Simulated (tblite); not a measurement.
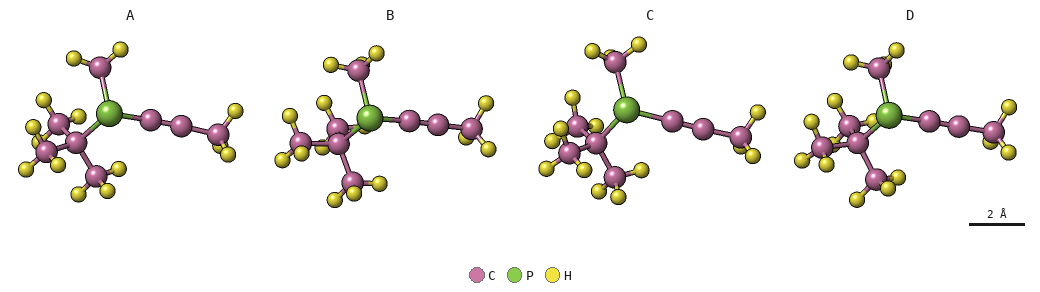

4 geometries from one relaxation of C8H15P, in shuffled order. Style: ball-and-stick. Shown at a tilt.

Level of theory: tblite, GFN2-xTB geometry optimisation, gas phase. 

**Order the frames from highest to lowest energy.**

C, A, D, B. They are steps 0, 30, 82, 143, at +123.4 kJ/mol, +14.1 kJ/mol, +5.08 kJ/mol relative to the last. The atom that moves furthest after the best rigid fit is an H atom (1.24 Å). Largest moves by element: H 1.24 Å, C 0.76 Å, P 0.62 Å. Among the contacts that change: C–P 1.832 → 1.901 Å, C–P 1.812 → 1.766 Å, C–H 1.125 → 1.089 Å, C–C 1.473 → 1.446 Å. Bond angles that change, for instance: C–P–C 112.5° → 97.2°, C–P–C 114.7° → 101.9°, C–P–C 108.3° → 97.7°. Among other motions, groups turn about C–P by about 35°, C–C by about 25°, C–C by about 25°. Over 143 geometry steps the energy falls by 123.4 kJ/mol.

Run time: the GFN2-xTB geometry optimisation behind this (24 atoms in its input) took 2.2 s on one thread of Arm Neoverse N1, with a peak memory of 0.18 GiB. The host was shared with other jobs.
